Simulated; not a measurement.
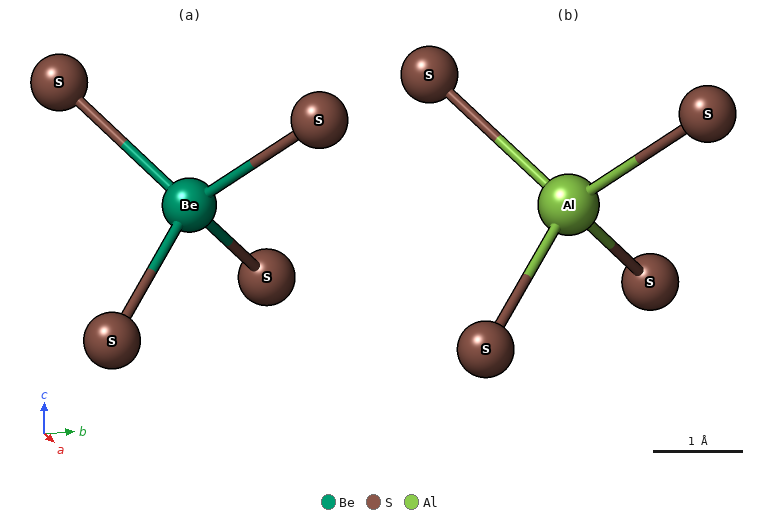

Left: perfect BeS. Right: the same region with one point defect, after relaxing the atoms in a supercell of 64 sites. The picture is a ball-and-stick view of the atoms within 3.3 Å of one point, seen slightly off an axis.

Computed with DFT, PBEsol, PAW, plane waves. (plane-wave cutoff 420 eV; k-point mesh 1 × 1 × 1; mesh shifted by (0.25, 0.25, 0.25); no spin polarisation) Fermi-Dirac smearing of 0.01 eV. A uniform background neutralises the charged cell. The axes drawn are those of the host's conventional cell.

Question: What kind of defect was made?

Answer: A beryllium atom is replaced by aluminium.

The charge state of the cell is +1.

Question: What does the relaxation do around it?

Answer: In the host the Be atom has 4 S at 2.09 Å; the Al atom ends with 4 S at 2.23 to 2.24 Å. Of the host's atoms, a sulfur atom moves furthest from its site, by 0.15 Å.

Limits of the set-up: the cell is charged, on a uniform background, and energies carry no finite-size correction.

A run of the PBEsol relaxation behind this (64 atoms in its input) needed 3.2 s (wall time) on one NVIDIA GB200 GPU, with 8 threads of Arm Neoverse V2. The machine was shared with other jobs. The program was a development build.
